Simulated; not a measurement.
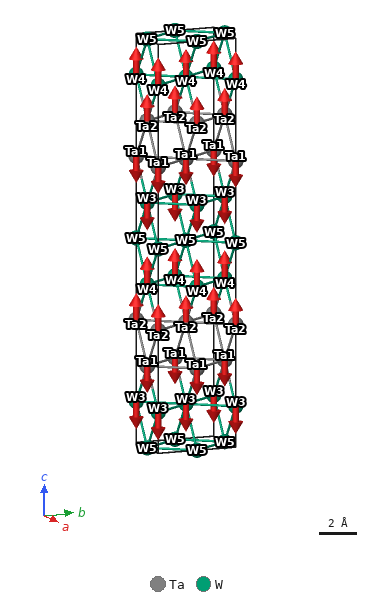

A relaxation of a crystal of Ta2W3 (a generated structure, set up in Fmmm) (coarse preliminary run). The starting structure is drawn; red arrows show the displacements (the part carried along by the change of the cell is left out), magnified 20 times.

Style: ball-and-stick. Shown: the conventional cell (4 times the calculation's cell), slightly off an axis. Lengths and directions refer to the drawn axes.

Level of theory: DFT PBE, scalar-relativistic, plane waves, PAW.

The input:
```yaml
crystal:
  lattice:
    - [0.0, 2.29525527, 11.47627636]
    - [1.62299057, 0.0, 11.47627636]
    - [1.62299057, 2.29525527, 0.0]
  atoms:
    - { symbol: Ta, position: [0.7, 0.7, 0.3] }
    - { symbol: Ta, position: [0.3, 0.3, 0.7] }
    - { symbol: W, position: [0.1, 0.1, 0.9] }
    - { symbol: W, position: [0.9, 0.9, 0.1] }
    - { symbol: W, position: [0.5, 0.5, 0.5] }
basis:
  ecutwfc: 420
kpoints:
  mp_grid: { grid: [6, 6, 6] }
hamiltonian:
  xc: pbe
scf:
  occupations: { method: gaussian, width: 0.1 }
  lower_state_search: "off"
output:
  forces: true
  stress: true
  eigenvalues: true
relax:
  adjacent_minimum: "off"
  f_tol: 0.04
  max_steps: 70
  cell: { stress_tol: 0.4 }
```

Launched with:
```bash
dft run input.yaml --threads 4 --pin off --max-ram 8192MiB --backend cpu --events-out ev --progress --plain --runs-dir out
```

> What did the optimiser do to the structure, and how much energy did it gain?

The largest moves relative to the cell, 0.078 Å, are those of W3 and W4. W4 goes along +c. Largest moves by element: W 0.078 Å, Ta 0.075 Å. The volume changes by −1.2 %, with a 3.246 → 3.206 Å (−1.2 %), b 4.591 → 4.611 Å (+0.4 %), c 22.953 → 22.868 Å (−0.4 %). Among the contacts that change: Ta1–Ta2 3.246 → 3.355 Å, Ta1–Ta2 (another image) 2.811 → 2.917 Å, W3–W5 2.811 → 2.729 Å, W3–W5 (another image) 3.246 → 3.192 Å. The space group stays Fmmm (No. 69). After 3 accepted moves (5 points after the start) the energy has fallen by 26.2 meV per atom. The largest force component goes from 0.76 to 0.012 eV/Å. The pressure goes from −3.12 to −0.02 GPa. The line search rejected the trial step at point 1 of the run. At 1 point the geometry stayed and the basis and grid were re-selected for the new cell (energy shift of 0.1 meV per atom at most each time).

Limits of the set-up: the k-point mesh is coarse for a cell with partly filled bands.

Run time: the PBE cell relaxation behind this (5 atoms in its input) needed 32 s (wall time) on 4 threads of Arm Neoverse N1, with a peak memory of 0.49 GiB. The host was shared, so the time is rough. The program was a development build.
